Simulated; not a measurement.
# Single-point calculation, with input and output: C

- system: C (slab, 4 atoms in the cell)
- method: DFT, PBE, dispersion d3bj, plane waves, PAW, PAW set soft_1, no spin polarisation

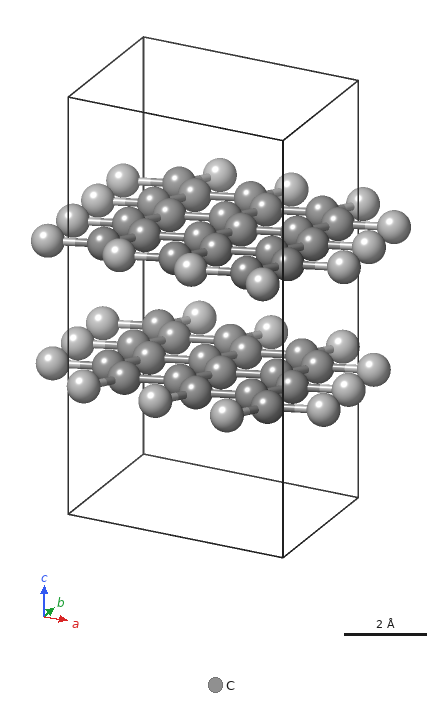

*The structure (ball-and-stick view of the 3 × 3 repeat of the cell, with the vacuum cut short, seen slightly off an axis; neighbours outside the cell are drawn fainter). An atom can appear more than once, as a periodic image.*

Input:
```yaml
crystal:
  lattice:
    - [2.4657005714, 0.0, 0.0]
    - [-1.2328502857, 2.135359333, 0.0]
    - [0.0, 0.0, 17.5]
  atoms:
    - { symbol: C, position: [0.3333333334, 0.6666666667, 0.2571429199] }
    - { symbol: C, position: [0.6666666666, 0.3333333333, 0.2571471497] }
    - { symbol: C, position: [0.5, 1.0, 0.4557934174] }
    - { symbol: C, position: [0.8333333333, 0.6666666667, 0.4558003578] }
kpoints:
  mp_grid: { grid: [5, 5, 1] }
hamiltonian:
  xc: pbe
  pseudopotentials: { kind: paw, paw: { folder: soft_1 } }
  dispersion: d3bj
scf:
  occupations: { method: gaussian, width: 0.1 }
  lower_state_search: light
  algorithm: density_mixing
output:
  forces: true
  eigenvalues: true
efield:
  axis: 3
  dipole_correction: true
  ramp_width: 0.04
```

Run as:
```bash
dft run input.yaml --threads 1 --pin off --max-ram 3072MiB --backend cpu --events-out ev --progress --plain --runs-dir out
```

Output:
```
Engine: dft, aarch64-unknown-linux-gnu
Pseudopotentials: kind: paw
Pseudopotential: C, paw, valence charge 4, recommended cutoff 420 eV (normal), [file]
Functional definition: PBE
  parameter kappa = 0.804
  parameter beta = 0.06672455060314922
  exchange = pbe_x(kappa = kappa, mu = beta*pi^2/3)
  correlation = pbe_c(beta = beta)
Crystal: 4 atoms, lattice volume = 92.140 Å³
Basis set: ecut = 420 eV, 1745 PW (Γ), exchange–correlation on 36×36×240 points (8 copies of the dense FFT grid, shifted against one another)
Bands: 12, of which v1, the nominal top of the filled ones, is band 8 counted from 1 (7 counted from 0)
Symmetry: 2 space group operations
k-points: 9 of 25 (time reversal used)
Non-local potential: C, projectors of the file, l = 0: 2, l = 1: 2, l = 2: 1
PAW form: soft (Blöchl's): semilocal exchange-correlation on the pseudo side does not see the compensation charge
PAW one-centre angular grid: C, 110 points (default); XC on 64 Gauss nodes
Initial density: superposition of atomic densities (neutral atoms: chi_scale 0, normalization atom)
Initial wavefunctions: pseudopotential atomic-orbital guess
Functional: x = pbe(κ = 0.804, μ = 0.2195149727645171), c = pbe(β = 0.06672455060314922)
SCF iter   1: F=—  HF=-1006.423896 eV  |F-HF|=—  |Δ(HF+E_count)|=         —  Δρ=7.91e-2  dr2=5.19e0  ethr=3.10e-3  p=-0.000 e·Å  D=-3.84e-7 V/Å  ΔV_dip=0.00 eV  dr2_dipole=2.35e-8  V_vac-E_F(+/−)=8.31/8.31 eV  ⟨swp⟩=6.1  Hψ=699  notcnv=0
efield: sawtooth ramp at fractional position 0.8365 (placed from the atoms, in the widest stretch of the axis that holds none; the zero of the levels goes with the place), width 0.0400; the density the first Hamiltonian is built on has a dipole p = -0.000 e·Å; the dipole correction subtracts the counter field D = -3.84e-7 V/Å, which shifts the + side's vacuum level by +0.00 eV against the − side's; the planar-averaged density in the ramp window peaks in size at 4.3e-7 e/Å³
preconditioner: auto → none  [insulator: Δε(μ)=2.460 eV  Ē_g=16.322 eV  σ=0.100 eV  W_gap=1.00  n_scr=10 (ndim 8)  ℏωp=15.5 eV  f_vac=0.570  D(μ)=0.00/eV (n_scr^D=0)  ε∞_Penn≈1.9]
SCF iter   2: F=—  HF=-1004.299890 eV  |F-HF|=—  |Δ(HF+E_count)|=    2.12e0  Δρ=2.87e-2  dr2=4.50e-1  ethr=3.10e-3  p=0.000 e·Å  D=1.51e-4 V/Å  ΔV_dip=-0.00 eV  dr2_dipole=4.71e-8  V_vac-E_F(+/−)=5.22/5.22 eV  ⟨swp⟩=3.1  Hψ=323  notcnv=0
SCF iter   3: F=—  HF=-1004.166791 eV  |F-HF|=—  |Δ(HF+E_count)|=   1.33e-1  Δρ=5.52e-3  dr2=1.07e-2  ethr=2.81e-3  p=-0.000 e·Å  D=-2.21e-4 V/Å  ΔV_dip=0.00 eV  dr2_dipole=1.28e-7  V_vac-E_F(+/−)=4.34/4.34 eV  ⟨swp⟩=3.0  Hψ=284  notcnv=0
SCF iter   4: F=—  HF=-1004.170983 eV  |F-HF|=—  |Δ(HF+E_count)|=   4.19e-3  Δρ=1.56e-3  dr2=1.15e-2  ethr=6.68e-5  p=0.000 e·Å  D=5.54e-4 V/Å  ΔV_dip=-0.01 eV  dr2_dipole=8.82e-7  V_vac-E_F(+/−)=4.20/4.21 eV  ⟨swp⟩=2.8  Hψ=235  notcnv=0
SCF iter   5: F=—  HF=-1004.167733 eV  |F-HF|=—  |Δ(HF+E_count)|=   3.25e-3  Δρ=1.64e-4  dr2=2.54e-5  ethr=6.68e-5  p=-0.000 e·Å  D=-3.66e-5 V/Å  ΔV_dip=0.00 eV  dr2_dipole=2.58e-9  V_vac-E_F(+/−)=4.35/4.35 eV  ⟨swp⟩=2.0  Hψ=147  notcnv=0
SCF iter   6: F=—  HF=-1004.167748 eV  |F-HF|=—  |Δ(HF+E_count)|=   1.51e-5  Δρ=6.32e-5  dr2=1.12e-6  ethr=1.59e-7  p=0.000 e·Å  D=1.37e-5 V/Å  ΔV_dip=-0.00 eV  dr2_dipole=6.95e-10  V_vac-E_F(+/−)=4.34/4.34 eV  ⟨swp⟩=2.2  Hψ=181  notcnv=0
SCF iter   7: F=—  HF=-1004.167750 eV  |F-HF|=—  |Δ(HF+E_count)|=   1.85e-6  Δρ=1.59e-5  dr2=2.04e-7  ethr=6.25e-10  p=-0.000 e·Å  D=-5.18e-5 V/Å  ΔV_dip=0.00 eV  dr2_dipole=7.60e-9  V_vac-E_F(+/−)=4.34/4.34 eV  ⟨swp⟩=10.2  Hψ=827  notcnv=0
SCF iter   8: F=-1004.167750 eV  HF=-1004.167750 eV  |F-HF|=2.84e-8  |Δ(HF+E_count)|=   3.14e-8  Δρ=6.10e-6  dr2=3.48e-8  ethr=6.25e-10  p=0.000 e·Å  D=3.17e-5 V/Å  ΔV_dip=-0.00 eV  dr2_dipole=2.95e-9  V_vac-E_F(+/−)=4.34/4.34 eV  ⟨swp⟩=6.1  Hψ=478  notcnv=0
SCF 1 converged in 8 iterations: F = -1004.167750 eV  dr2 = 3.48e-8
  greatest PAW one-centre occupation: 0.673 electrons in one spin orbital (limit 2), on the C atom at site 2 (counted from 0), in its partial waves of l = 0
SCF converged after 8 iterations
Free energy (F): -1004.167750 eV
Harris-Foulkes:  -1004.167750 eV  (|F-HF|=2.84e-8)
Internal energy: -1004.167750 eV  (E = F + TS)
E sigma→0 (E₀):  -1004.167750 eV
Fermi energy:    -0.009304 eV
Dipole field:    D = -0.000076 V/Å  (p = -0.000039 e·Å, saw-weighted, corrected)
Work function:   Φ+ = 4.3365 eV   Φ− = 4.3352 eV
Levels:          The Fermi level and band energies are counted from a zero that moves with the ramp; work functions are not
--- Per-component energies (eV) ---
  E_band       = -145.090656
  E_kinetic    = 354.190042
  E_local      = -5948.329356  (includes V_loc(G=0)·N_el)
  E_nonlocal   = 93.703341
  E_hartree    = 2808.987471
  E_xc         = -187.792542
  E_vxc        = -231.244552  (∫ρ·V_xc dr)
  E_paw        = -400.411184  (= ΣΔE_a)
  E_vpaw       = -31.384549  (= ΣTr[D̂ρ^β])
  E_aug_tail   = 0.000065  (compensation charges beyond the density's cutoff)
  E_efield     = 0.000000  (sawtooth field / dipole correction)
  E_vefield    = -0.000000  (∫n·V_field dr)
  E_ewald      = 2275.952364
  E_disp       = -0.467952  (pairwise vdW)
  E_smearing   = -0.000000  (= −TS)
  E_closure    = 0.000000  (closes the sum)
  Σ components = -1004.167750   (vs F -1004.167750, Δ=0.00e0)
--- Forces (eV/Å), atoms counted from 1 ---
  atom   1  C      0.00000000     0.00003120    -0.00147983
  atom   2  C      0.00000000    -0.02668052    -0.00113744
  atom   3  C      0.00000000     0.02668258     0.00206494
  atom   4  C      0.00000000    -0.00003361     0.00081568
  max |Σ_I F_I| component: 2.63e-4 eV/Å
--- Band table (eV; the first three rows and the last of 9) ---
  k-point 0: bands = ["-19.5067", "-19.3925", "-7.9498", "-7.1356", "-2.9617", "-2.9589", "-2.9567", "-2.9554", "3.4393", "3.9035", "4.8014", "6.5712"]
  k-point 1: bands = ["-18.5631", "-18.4557", "-6.8170", "-6.0761", "-6.0465", "-6.0352", "-4.4596", "-4.4444", "4.7114", "5.1834", "6.0859", "7.7056"]
  k-point 2: bands = ["-15.8112", "-15.7238", "-11.2885", "-11.2287", "-6.1263", "-6.1073", "-3.7119", "-3.1065", "3.0028", "3.4807", "7.4911", "7.6421"]
  k-point 8: bands = ["-16.7132", "-16.6183", "-8.8820", "-8.8589", "-7.3993", "-7.3836", "-4.6546", "-3.9449", "4.8586", "5.0666", "7.2407", "7.7140"]
```

Results in brief:

| quantity | value |
| --- | --- |
| outcome | converged |
| electrons treated | 16 |
| free energy | −1004.1677 eV |
| Fermi energy | −0.009 eV |
| gap on the k-point mesh | 2.36 eV |
| largest force (length of the vector) | 0.027 eV/Å |
| hardware | 1 thread of Arm Neoverse V2, 24 GiB of memory available, shared host |
| wall time | 1.6 s |
| peak memory | 0.27 GiB |

Remarks:

Settings chosen away from the usual ones: scf.lower_state_search set to light; scf.algorithm set to density_mixing; kpoints.mp_grid.grid set to [5, 5, 1] (from [15, 15, 1]); basis.ecutwfc removed. These settings are looser than, or depart from, a standard set-up, so the numbers are not reference values for this system. So coarse a mesh can miss the band edges, so the true gap of this method can be much smaller, or zero.
